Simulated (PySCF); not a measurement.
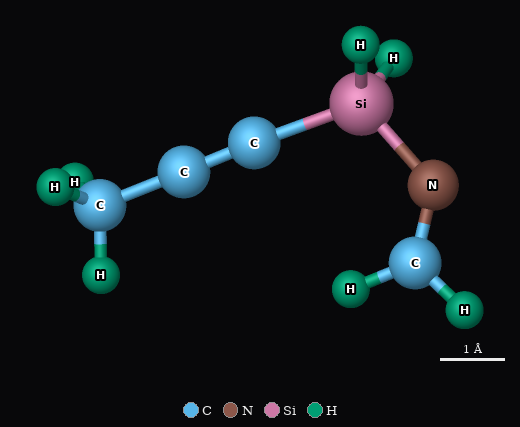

Figure 1. The structure (ball-and-stick view, seen at a tilt).

C4H7NSi: NMR shielding calculation

- system: C4H7NSi, SMILES C=N[SiH2]C#CC
- method: GIAO PBE0/cc-pVDZ NMR shielding, non-relativistic, gas phase (PySCF 2.14.0)

The geometry comes from this level: PBE0-D3(BJ)/def2-SVP. Figures and captions count atoms from 1; the log counts them from 0 in places.

### Input
```
{"job": {"kind": "nmr", "xc": "PBE0", "basis": "cc-pVDZ", "pop": true}, "charge": 0, "multiplicity": 1}
C     -2.394090    -0.501525    -0.839589
N     -2.558950     0.404893     0.022525
Si    -1.281808     1.136294     0.978956
C      0.369399     0.436329     0.602089
C      1.447278    -0.064934     0.325819
C      2.736023    -0.650355     0.008218
H     -1.409267    -0.948711    -1.096835
H     -3.259734    -0.904817    -1.398298
H     -1.290274     2.597652     0.691942
H     -1.611435     0.907197     2.413113
H      3.250476    -0.987596     0.921568
H      3.386656     0.078921    -0.499128
H      2.620969    -1.521225    -0.655683
```

The first line tells a small driver script what to run in PySCF; the rest is the geometry in Å.

Launched with:
```bash
OMP_NUM_THREADS=1 python <driver script> task.json out
```

### Output
```
coarse grid: 11376 points
cycle   1  E = -500.3734729049  dE =  5.545e-01  |g| = 4.550e-01  |ddm| = 6.905e+00
cycle   2  E = -500.3087728081  dE =  6.470e-02  |g| = 6.964e-01  |ddm| = 1.711e+00
cycle   3  E = -500.4219995541  dE = -1.132e-01  |g| = 1.521e-01  |ddm| = 9.733e-01
cycle   4  E = -500.4277942894  dE = -5.795e-03  |g| = 3.838e-02  |ddm| = 2.690e-01
cycle   5  E = -500.4280096106  dE = -2.153e-04  |g| = 2.807e-02  |ddm| = 7.684e-02
cycle   6  E = -500.4282001436  dE = -1.905e-04  |g| = 2.687e-03  |ddm| = 3.789e-02
cycle   7  E = -500.4282021677  dE = -2.024e-06  |g| = 7.098e-04  |ddm| = 6.477e-03
final grid: 105360 points
cycle   8  E = -500.4427114858  dE = -1.519e-05  |g| = 6.010e-03  |ddm| = 4.671e-02
cycle   9  E = -500.4427106498  dE =  8.359e-07  |g| = 6.395e-03  |ddm| = 2.404e-02
cycle  10  E = -500.4427213316  dE = -1.068e-05  |g| = 1.304e-03  |ddm| = 1.218e-02
cycle  11  E = -500.4427217513  dE = -4.197e-07  |g| = 2.381e-04  |ddm| = 1.911e-03
cycle  12  E = -500.4427217630  dE = -1.172e-08  |g| = 1.075e-04  |ddm| = 4.385e-04
cycle  13  E = -500.4427217653  dE = -2.345e-09  |g| = 3.798e-05  |ddm| = 1.689e-04
cycle  14  E = -500.4427217657  dE = -3.857e-10  |g| = 9.010e-06  |ddm| = 7.880e-05
```

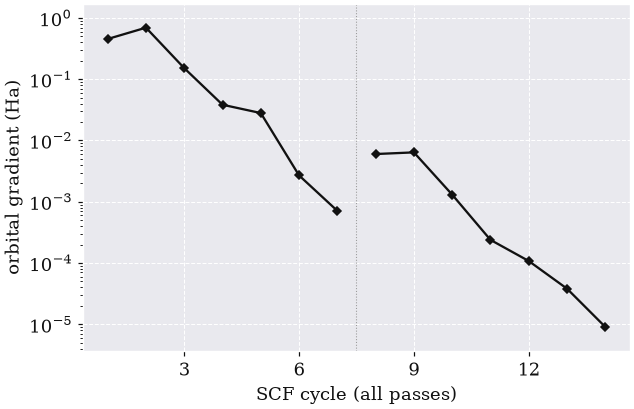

Figure 2. Convergence of the self-consistent field: orbital gradient against the SCF cycle. The dotted line marks the change from a coarse to the final integration grid. The first 7 cycles use a coarse grid, the final grid takes over at cycle 8, and the field converges after 14 cycles in all.

```
converged SCF energy = -500.4427217657

GIAO shielding tensors (ppm)
atom      isotropic    diamagn.    paramagn.     s11        s22        s33       span
  0 C       29.120     258.422    -229.302    -63.483      7.517    143.326    206.809
  1 N     -108.216     324.030    -432.246   -478.236   -139.550    293.137    771.373
  2 Si     474.163     889.067    -414.904    439.325    468.656    514.508     75.183
  3 C      122.907     265.818    -142.910     46.479     51.726    270.517    224.037
  4 C       87.409     259.103    -171.694     -2.846      4.535    260.537    263.383
  5 C      190.832     254.356     -63.524    182.475    182.826    207.194     24.719
  6 H       22.477      35.988     -13.512     21.154     21.712     24.563      3.409
  7 H       22.657      27.167      -4.509     22.069     22.630     23.274      1.204
  8 H       26.199      30.421      -4.222     23.090     24.821     30.686      7.596
  9 H       26.189      30.241      -4.052     23.074     24.822     30.671      7.597
 10 H       29.476      27.143       2.333     24.876     27.728     35.823     10.947
 11 H       29.480      28.137       1.343     24.916     27.711     35.814     10.899
 12 H       29.465      31.341      -1.876     24.667     28.006     35.721     11.054
```

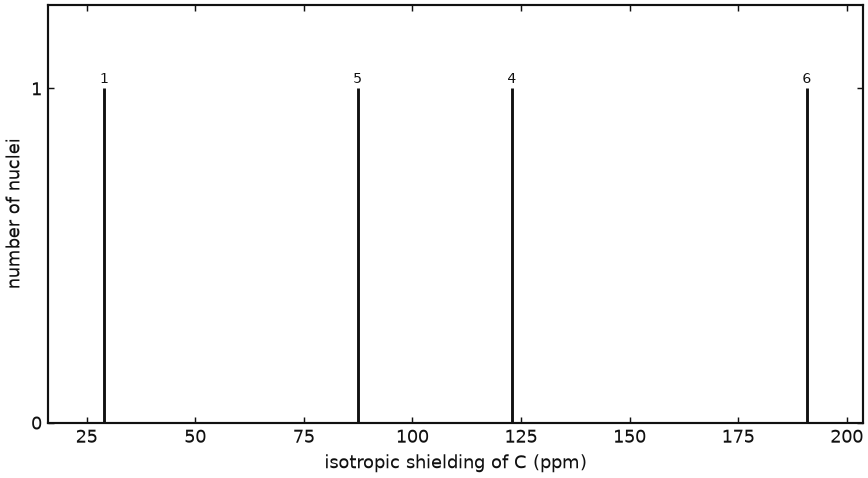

Figure 3. Isotropic shieldings of the carbon nuclei in this fixed geometry, labelled by atom number; shielding grows to the right, so chemical shift grows to the left. The least shielded is C1 (29.1 ppm), the most shielded C6 (190.8 ppm).

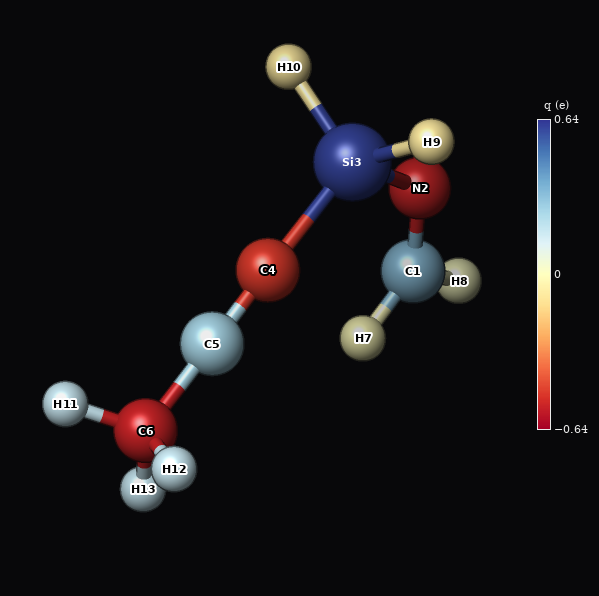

Figure 4. ESP-fitted charges, as the colour of each atom (ball-and-stick view, seen at a tilt; atoms are numbered from 1 in the order of the input). By element: C −0.54 to +0.32, N −0.54, Si +0.61 and H −0.09 to +0.19 e.

### Results in brief

```tsv
quantity	value
outcome	converged
total energy	−500.442722 hartree
HOMO	−6.91 eV
LUMO	−0.54 eV
dipole moment	2.89 D
isotropic shielding, C	29.1 to 190.8 ppm
isotropic shielding, N	−108.2 ppm
isotropic shielding, Si	474.2 ppm
isotropic shielding, H	22.5 to 29.5 ppm
hardware	1 CPU thread, shared host
wall time	21 s
peak memory	0.68 GiB
```

Hardware: one thread of Intel Xeon Platinum 8259CL. The machine was shared with other jobs.
